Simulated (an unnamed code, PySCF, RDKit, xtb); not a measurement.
# Which structure has the formula C2H8AlGa?, part 2 of 3

Only the formula C2H8AlGa is given. Aim: find the structure of lowest free energy at 298.15 K, then its properties.

xtb, the unnamed code and PySCF; isolated molecules. Earlier steps stand in the parts before.

### Step 7. Are they minima? Harmonic frequencies

The lowest few in one piece go on as finalists (c528c drops out). Harmonic vibrations at B3LYP/6-31G* test each finalist and give the zero-point energy and the thermal terms. The first, c142b:

Input file input.yaml:

```yaml
crystal:
  periodic: [false, false, false]
  atoms:
    - {symbol: C, position_ang: [-0.443285, -0.042977, 1.855238]}
    - {symbol: C, position_ang: [-2.060108, 0.584592, -1.194489]}
    - {symbol: Al, position_ang: [-0.454052, 0.445276, -0.056598]}
    - {symbol: Ga, position_ang: [1.460829, 2.002295, -0.751733]}
    - {symbol: H, position_ang: [0.560386, -0.036577, 2.295957]}
    - {symbol: H, position_ang: [-0.851586, -1.053907, 1.992474]}
    - {symbol: H, position_ang: [-1.068178, 0.636717, 2.447784]}
    - {symbol: H, position_ang: [0.950045, -0.013897, -0.895503]}
    - {symbol: H, position_ang: [-2.782202, 1.302097, -0.785386]}
    - {symbol: H, position_ang: [-1.834862, 0.893120, -2.221967]}
    - {symbol: H, position_ang: [-2.571625, -0.386270, -1.251878]}
    - {symbol: H, position_ang: [2.876254, 1.837713, -1.536542]}
basis:
  gaussian:
    orbitals: 6-31G_st_-spherical.json
hamiltonian:
  xc: {name: B3LYP}
scf:
  lower_state_search: "off"
phonons: {}
```

The basis set 6-31G* is read from a file made from the Basis Set Exchange's data (not shown).

The run is started by

```
$ dft run input.yaml --threads 2 --pin off --max-ram 4350MiB --events-out events.jsonl --progress --plain --runs-dir runs
```

The log of the run, cut to the lines that bear on the results:

```text
Warning: RAYON_NUM_THREADS=2 ignored (pool sized by the plan → 2); use --threads N
Functional definition: B3LYP
  name "B3LYP"
[...]
1111 factors; integrals over basis functions are off by at most 4.2e-4 eV
[...]
mean field -61173.23435307 eV, -2248.0748977678 hartree, gradient 6.5e-6 eV, S^2 0.000000; 0 other end points of the search recorded, 0 dependent functions left out
[...]
Atom 11 at     2.876254     1.837713    -1.536542 Å, force    -0.002552     0.000234     0.001480 eV/Å
Dipole moment:    -0.037217     0.063107     0.032754 e Å
Vibrations: 78.16 89.39 93.15 129.77 149.25 210.79 287.25 414.92 535.54 559.57 628.92 650.85 675.36 763.23 763.59 864.16 1276.12 1278.64 1485.01 1488.63 1492.55 1494.37 1505.14 1743.88 3030.05 3030.49 3095.71 3096.37 3113.69 3113.81 cm⁻¹, zero-point energy 2.302285 eV
Checks for a lower state left out: stability, starts, cluster_reference, orbital_swaps, neighbouring_geometries, increment
```

It took 3.3 min on 2 threads of Intel Xeon Platinum 8375C at 2.90GHz (Ice Lake), shared host; peak memory 0.21 GiB.

### Step 8. c511a is a saddle point: moving off it

The lowest mode of c511a is imaginary, 32i cm⁻¹. The structure is pushed 0.25 Å along it and relaxed again.

Input file input.yaml:

```yaml
crystal:
  periodic: [false, false, false]
  atoms:
    - {symbol: C, position_ang: [-2.639754, -0.242288, -1.882037]}
    - {symbol: C, position_ang: [3.005566, 1.010109, -0.759345]}
    - {symbol: Al, position_ang: [-1.060941, -1.146406, -1.082077]}
    - {symbol: Ga, position_ang: [1.076599, 0.413720, -0.879304]}
    - {symbol: H, position_ang: [-3.032663, 0.555731, -1.217271]}
    - {symbol: H, position_ang: [-2.432475, 0.190666, -2.855314]}
    - {symbol: H, position_ang: [-3.459965, -0.976567, -2.006771]}
    - {symbol: H, position_ang: [-1.065417, -1.596556, 0.471898]}
    - {symbol: H, position_ang: [-0.105891, -2.054812, -2.053412]}
    - {symbol: H, position_ang: [3.609204, 0.590294, -1.579752]}
    - {symbol: H, position_ang: [3.079484, 2.108203, -0.808879]}
    - {symbol: H, position_ang: [3.449452, 0.701524, 0.197074]}
basis:
  gaussian:
    orbitals: 6-31G_st_-spherical.json
total_charge: 0
hamiltonian:
  xc: {name: B3LYP}
scf:
  lower_state_search: off
relax:
  f_tol: 0.003
```

The basis set 6-31G* is read from a file made from the Basis Set Exchange's data (not shown).

The run is started by

```
$ dft run input.yaml --threads 2 --pin off --max-ram 4350MiB --events-out events.jsonl --progress --plain --runs-dir runs
```

The log of the run, cut to the lines that bear on the results:

```text
Warning: RAYON_NUM_THREADS=2 ignored (pool sized by the plan → 2); use --threads N
[...]
[... 2 set-up lines as earlier in the session ...]
[...]
1106 factors; integrals over basis functions are off by at most 4.9e-4 eV
[...]
mean field -61173.20104985 eV, -2248.0736738972 hartree, gradient 7.5e-6 eV, S^2 0.000000; 0 other end points of the search recorded, 0 dependent functions left out
[...]
Atom 8 at     0.374575    -1.267187    -1.442033 Å, force     0.000900     0.000439    -0.000162 eV/Å
Atom 9 at     3.051834     0.852411    -1.991029 Å, force    -0.000127     0.000069     0.000253 eV/Å
Atom 10 at     3.272691     1.813488    -0.506662 Å, force    -0.000352     0.000016     0.000084 eV/Å
Atom 11 at     3.429091     0.039308    -0.457336 Å, force    -0.000297     0.000255    -0.000173 eV/Å
Dipole moment:     0.342649     0.321283    -0.089484 e Å
Checks for a lower state left out: stability, starts, cluster_reference, orbital_swaps, neighbouring_geometries, increment
```

It took 1.7 min on 2 threads of Intel Xeon Platinum 8375C at 2.90GHz (Ice Lake), shared host; peak memory 0.21 GiB.

The energy changes by -1.04 kcal/mol.

### Step 9. Thermal terms of the finalists

At 298.15 K and 1 atm, ideal gas, rigid rotor and harmonic oscillator:

```csv
label,SMILES,spin,point group,lowest mode (cm⁻¹),zero-point (kcal/mol),G − E (kcal/mol)
c511a,[CH3][AlH2-][Ga+][CH3],singlet,C1,56,53.2,31.0
c142b,[CH3][AlH-]([CH3])[GaH+],singlet,Cs,78,53.1,31.6
c648a,[CH3][GaH][CH2][AlH2],singlet,C1,42,51.2,29.3
```

Chiral structures get −RT ln 2 for their mirror image.

### Step 10. The final energy

Each finalist gets a single point at CCSD(T)/def2-SVP + MP2/def2-TZVPP - MP2/def2-SVP.

c511a, CCSD(T)/def2-SVP:

Input file input.yaml:

```yaml
crystal:
  periodic: [false, false, false]
  atoms:
    - symbol: C
      position_ang: [-2.549652, -0.327337, -1.957247]
    - symbol: C
      position_ang: [2.878187, 0.873432, -0.908411]
    - symbol: Al
      position_ang: [-1.087373, -0.851553, -0.738254]
    - symbol: Ga
      position_ang: [0.915533, 0.705666, -0.510931]
    - symbol: H
      position_ang: [-3.289223, 0.301801, -1.447410]
    - symbol: H
      position_ang: [-2.197206, 0.220491, -2.838576]
    - symbol: H
      position_ang: [-3.079848, -1.219293, -2.317372]
    - symbol: H
      position_ang: [-1.295410, -1.587609, 0.660071]
    - symbol: H
      position_ang: [0.374575, -1.267187, -1.442033]
    - symbol: H
      position_ang: [3.051834, 0.852411, -1.991029]
    - symbol: H
      position_ang: [3.272691, 1.813488, -0.506662]
    - symbol: H
      position_ang: [3.429091, 0.039308, -0.457336]
basis:
  gaussian:
    orbitals: def2-SVP
correlation:
  method: ccsd_t
  frozen_orbitals: {Ga: 9, Al: 5, H: 0, C: 1}
```

The run is started by

```
$ dft run input.yaml --threads 2 --pin off --max-ram 4350MiB --events-out events.jsonl --progress --plain --runs-dir runs
```

The log of the run, cut to the lines that bear on the results:

```text
Warning: RAYON_NUM_THREADS=2 ignored (pool sized by the plan → 2); use --threads N
Functional definition: HF
  name "HF"
[...]
1187 factors; integrals over basis functions are off by at most 1.1e-3 eV
[...]
mean field -61093.77264899 eV, -2245.1547340039 hartree, gradient 3.6e-6 eV, S^2 0.000000; 0 other end points of the search recorded, 0 dependent functions left out
16 core orbitals not correlated: weight in the atoms' cores, before any rotation towards them, 1.000 or more for the frozen orbitals, at most 0.000 for the correlated occupied ones
reference -61093.77264899 eV, -2245.1547340039 hartree; 16, 16 occupied and 86, 86 virtual orbitals, 1187 factors
second order -15.61650743 eV of doubles, -0.00000000 eV of singles
cycle   1  -16.22963745 eV  change   -6.1e-1 eV  update   1.1e-1
[...]
cycle   9  -16.90405536 eV  change   -8.4e-6 eV  update   2.7e-5
perturbative correction -0.52663987 eV, -0.0193536582 hartree
Total energy: -61111.20334422 eV, -2245.7953002387 hartree
```

It took 19 s on 2 threads of Intel Xeon Platinum 8375C at 2.90GHz (Ice Lake), shared host; peak memory 0.59 GiB.

### Step 11. c511a at MP2/def2-TZVPP

Input file input.yaml:

```yaml
crystal:
  periodic: [false, false, false]
  atoms:
    - {symbol: C, position_ang: [-2.549652, -0.327337, -1.957247]}
    - {symbol: C, position_ang: [2.878187, 0.873432, -0.908411]}
    - {symbol: Al, position_ang: [-1.087373, -0.851553, -0.738254]}
    - {symbol: Ga, position_ang: [0.915533, 0.705666, -0.510931]}
    - {symbol: H, position_ang: [-3.289223, 0.301801, -1.447410]}
    - {symbol: H, position_ang: [-2.197206, 0.220491, -2.838576]}
    - {symbol: H, position_ang: [-3.079848, -1.219293, -2.317372]}
    - {symbol: H, position_ang: [-1.295410, -1.587609, 0.660071]}
    - {symbol: H, position_ang: [0.374575, -1.267187, -1.442033]}
    - {symbol: H, position_ang: [3.051834, 0.852411, -1.991029]}
    - {symbol: H, position_ang: [3.272691, 1.813488, -0.506662]}
    - {symbol: H, position_ang: [3.429091, 0.039308, -0.457336]}
basis:
  gaussian:
    orbitals: def2-TZVPP
correlation:
  method: mp2
  frozen_orbitals: {Ga: 9, Al: 5, H: 0, C: 1}
```

The run is started by

```
$ dft run input.yaml --threads 2 --pin off --max-ram 4350MiB --events-out events.jsonl --progress --plain --runs-dir runs
```

The log of the run, cut to the lines that bear on the results:

```text
Warning: RAYON_NUM_THREADS=2 ignored (pool sized by the plan → 2); use --threads N
[... 2 set-up lines as earlier in the session ...]
[...]
1542 factors; integrals over basis functions are off by at most 1.1e-3 eV
[...]
mean field -61105.27555900 eV, -2245.5774581499 hartree, gradient 1.8e-6 eV, S^2 0.000000; 0 other end points of the search recorded, 0 dependent functions left out
16 core orbitals not correlated: weight in the atoms' cores, before any rotation towards them, 1.000 or more for the frozen orbitals, at most 0.000 for the correlated occupied ones
reference -61105.27555900 eV, -2245.5774581499 hartree; 16, 16 occupied and 232, 232 virtual orbitals, 1542 factors
second order -18.29728811 eV of doubles, -0.00000000 eV of singles
Total energy: -61123.57284711 eV, -2246.2498710857 hartree
```

Run time: 12 s. Hardware: 2 threads of Intel Xeon Platinum 8375C at 2.90GHz (Ice Lake), shared host; peak memory 0.64 GiB.

### Step 12. c142b at CCSD(T)/def2-SVP

Input file input.yaml:

```yaml
crystal:
  periodic: [false, false, false]
  atoms:
    - symbol: C
      position_ang: [-0.443285, -0.042977, 1.855238]
    - symbol: C
      position_ang: [-2.060108, 0.584592, -1.194489]
    - symbol: Al
      position_ang: [-0.454052, 0.445276, -0.056598]
    - symbol: Ga
      position_ang: [1.460829, 2.002295, -0.751733]
    - symbol: H
      position_ang: [0.560386, -0.036577, 2.295957]
    - symbol: H
      position_ang: [-0.851586, -1.053907, 1.992474]
    - symbol: H
      position_ang: [-1.068178, 0.636717, 2.447784]
    - symbol: H
      position_ang: [0.950045, -0.013897, -0.895503]
    - symbol: H
      position_ang: [-2.782202, 1.302097, -0.785386]
    - symbol: H
      position_ang: [-1.834862, 0.893120, -2.221967]
    - symbol: H
      position_ang: [-2.571625, -0.386270, -1.251878]
    - symbol: H
      position_ang: [2.876254, 1.837713, -1.536542]
basis:
  gaussian: {orbitals: def2-SVP}
correlation: {method: ccsd_t, frozen_orbitals: {Ga: 9, Al: 5, H: 0, C: 1}}
```

The run is started by

```
$ dft run input.yaml --threads 2 --pin off --max-ram 4350MiB --events-out events.jsonl --progress --plain --runs-dir runs
```

The log of the run, cut to the lines that bear on the results:

```text
Warning: RAYON_NUM_THREADS=2 ignored (pool sized by the plan → 2); use --threads N
[... 2 set-up lines as earlier in the session ...]
[...]
1191 factors; integrals over basis functions are off by at most 1.2e-3 eV
[...]
mean field -61093.76423896 eV, -2245.1544249411 hartree, gradient 3.4e-6 eV, S^2 0.000000; 0 other end points of the search recorded, 0 dependent functions left out
16 core orbitals not correlated: weight in the atoms' cores, before any rotation towards them, 1.000 or more for the frozen orbitals, at most 0.000 for the correlated occupied ones
reference -61093.76423896 eV, -2245.1544249411 hartree; 16, 16 occupied and 86, 86 virtual orbitals, 1191 factors
second order -15.59951800 eV of doubles, -0.00000000 eV of singles
cycle   1  -16.23694021 eV  change   -6.4e-1 eV  update   1.1e-1
[...]
cycle   9  -16.91153669 eV  change   -1.0e-5 eV  update   3.0e-5
perturbative correction -0.52384481 eV, -0.0192509417 hartree
Total energy: -61111.19962046 eV, -2245.7951633932 hartree
```

Wall time 18 s (2 threads of Intel Xeon Platinum 8375C at 2.90GHz (Ice Lake), shared host); peak memory 0.59 GiB.

### Step 13. Putting it together

Energies in kcal/mol from c648a; G adds the thermal terms to the CCSD(T)/def2-SVP + MP2/def2-TZVPP - MP2/def2-SVP energy. The columns left of the relaxed level are at the tight-binding geometries.

```csv
label,SMILES,spin,GFN2-xTB,HF/STO-3G,r2SCAN-D4/def2-SVP,B3LYP/6-31G*,HF/def2-SVP,MP2/def2-SVP,CCSD(T)/def2-SVP + MP2/def2-TZVPP - MP2/def2-SVP,G,share at equilibrium,T1
c648a,[CH3][GaH][CH2][AlH2],singlet,0.0,0.0,0.0,0.0,0.0,0.0,0.0,0.0,98.3 %,0.011
c511a,[CH3][AlH2-][Ga+][CH3],singlet,-21.1,28.0,2.0,-5.3,4.3,5.4,0.8,2.6,1.3 %,0.012
c142b,[CH3][AlH-]([CH3])[GaH+],singlet,-17.0,41.1,8.1,-4.8,4.5,5.9,1.0,3.3,0.4 %,0.012
```

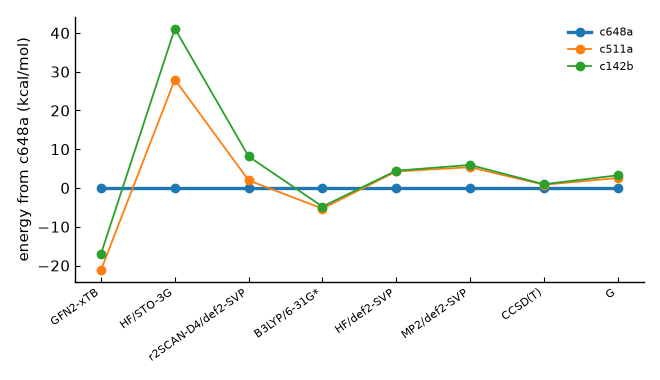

The finalists at each level, measured from c648a.

Lowest found: c648a, `[CH3][GaH][CH2][AlH2]`, a singlet of point group C1. Bond lengths: C2–Al3 1.949 Å, C1–Ga4 1.986 Å, C2–Ga4 1.984 Å, C1–H5 1.097 Å, C1–H6 1.094 Å, C1–H7 1.097 Å, Ga4–H8 1.590 Å, C2–H9 1.098 Å, C2–H10 1.098 Å, Al3–H11 1.593 Å, Al3–H12 1.594 Å. Some angles: Al3–C2–Ga4 115.5°, C1–Ga4–C2 121.9°, C2–Al3–H11 120.6°, C2–Al3–H12 120.1°, Al3–C2–H9 109.1°, Al3–C2–H10 109.0°, Ga4–C2–H9 106.6°, Ga4–C2–H10 106.3°, C1–Ga4–H8 119.8°, C2–Ga4–H8 118.2°.

```xyz
12

C     0.1956    1.3996    2.4544
C    -1.0917    1.8967   -0.7302
Al   -0.1407    0.8775   -2.0930
Ga   -1.1773    1.0522    1.0626
H     0.6587    0.4546    2.7636
H     0.9797    2.0802    2.1102
H    -0.2789    1.8314    3.3439
H    -2.3803    0.0592    1.3688
H    -0.5949    2.8666   -0.5959
H    -2.1313    2.0408   -1.0520
H    -0.9177   -0.1608   -3.0184
H     1.4344    1.0493   -2.2650
```

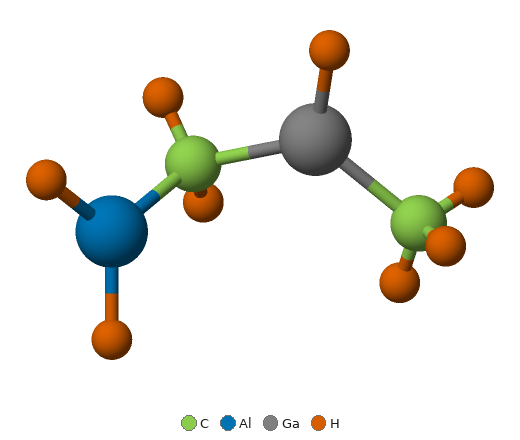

The lowest structure found, seen from a chosen angle (carbon green, aluminium blue, gallium grey, hydrogen orange).

### Step 14. Density, orbitals and dipole (PBE0/def2-TZVPD)

Input file input.yaml:

```yaml
crystal:
  periodic: [false, false, false]
  atoms:
    - {symbol: C, position_ang: [0.195635, 1.399604, 2.454384]}
    - {symbol: C, position_ang: [-1.091694, 1.896720, -0.730192]}
    - {symbol: Al, position_ang: [-0.140741, 0.877471, -2.092964]}
    - {symbol: Ga, position_ang: [-1.177307, 1.052184, 1.062554]}
    - {symbol: H, position_ang: [0.658683, 0.454575, 2.763558]}
    - {symbol: H, position_ang: [0.979719, 2.080171, 2.110232]}
    - {symbol: H, position_ang: [-0.278865, 1.831357, 3.343902]}
    - {symbol: H, position_ang: [-2.380311, 0.059159, 1.368816]}
    - {symbol: H, position_ang: [-0.594872, 2.866557, -0.595941]}
    - {symbol: H, position_ang: [-2.131278, 2.040844, -1.051976]}
    - {symbol: H, position_ang: [-0.917732, -0.160805, -3.018402]}
    - {symbol: H, position_ang: [1.434395, 1.049345, -2.264955]}
basis:
  gaussian: {orbitals: def2-TZVPD}
hamiltonian: {xc: pbe0}
output: {forces: true, orbitals: {seedname: orbitals}}
```

The run is started by

```
$ dft run input.yaml --threads 2 --pin off --max-ram 4350MiB --events-out events.jsonl --progress --plain --runs-dir runs
```

The log of the run, cut to the lines that bear on the results:

```text
Warning: RAYON_NUM_THREADS=2 ignored (pool sized by the plan → 2); use --threads N
Functional definition: PBE0
  name "PBE0"
[...]
1474 factors; their error is unknown
[...]
mean field -61167.24281987 eV, -2247.8547129840 hartree, gradient 5.0e-5 eV, S^2 0.000000; 0 other end points of the search recorded, 0 dependent functions left out
[...]
reference -61167.24286954 eV, -2247.8547148092 hartree; 32, 32 occupied and 211, 211 virtual orbitals, 1474 factors
[...]
Atom 7 at    -2.380311     0.059159     1.368816 Å, force     0.117795     0.095491    -0.027165 eV/Å
Atom 8 at    -0.594872     2.866557    -0.595941 Å, force    -0.024659    -0.071876    -0.030249 eV/Å
Atom 9 at    -2.131278     2.040844    -1.051976 Å, force     0.084159    -0.016131     0.003152 eV/Å
Atom 10 at    -0.917732    -0.160805    -3.018402 Å, force     0.018552     0.029669     0.032810 eV/Å
Atom 11 at     1.434395     1.049345    -2.264955 Å, force    -0.041796    -0.003702     0.011766 eV/Å
Dipole moment:    -0.012147     0.205970     0.107354 e Å
```

Wall time 12 s (2 threads of Intel Xeon Platinum 8375C at 2.90GHz (Ice Lake), shared host); peak memory 0.77 GiB.

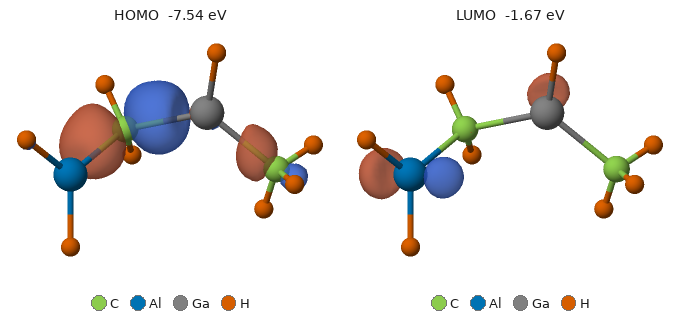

Frontier orbitals of this run, surfaces at ±0.2 Å^-3/2.

(Part 2 of 3 ends here.)
